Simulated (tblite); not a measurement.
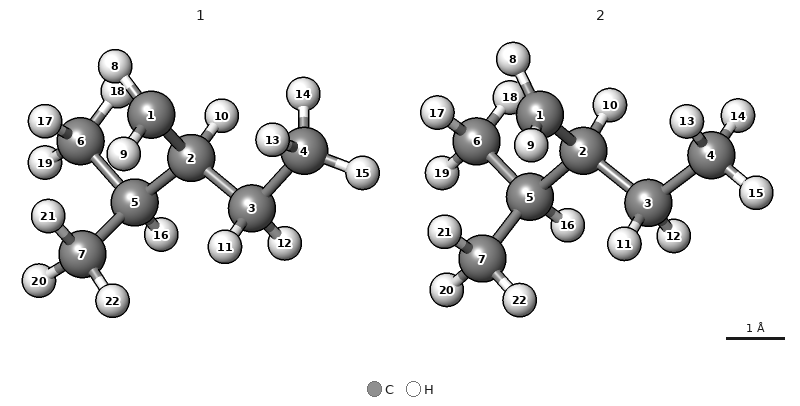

Two geometries of C7H15 (multiplicity 2), drawn at one scale. One is the start of a relaxation, the other its converged end. The picture is a ball-and-stick view, seen at a tilt.

All numbers below come from GFN2-xTB geometry optimisation, gas phase (tblite). 

Which one is relaxed?

Answer. Structure 2 is the relaxed one. After 95 geometry steps the energy has fallen by 0.907 eV. The largest move after the best rigid fit is that of H14, 0.73 Å. Largest moves by element: H 0.73 Å, C 0.24 Å. Some distances before and after: C2–C5 1.502 → 1.564 Å, C4–H13 1.141 → 1.088 Å, C7–H21 1.134 → 1.087 Å, C1–C2 1.514 → 1.471 Å. Bond angles that change, for instance: C2–C1–H9 112.3° → 120.5°, C2–C3–C4 103.9° → 111.2°, C2–C5–H16 114.2° → 107.0°. Groups turn about C3–C4 by about 30°.

Cost: the GFN2-xTB geometry optimisation behind this (22 atoms in its input) needed 0.49 s of wall time on one thread of Arm Neoverse V2, with a peak memory of 0.18 GiB. The host was shared with other jobs, which can slow a run.
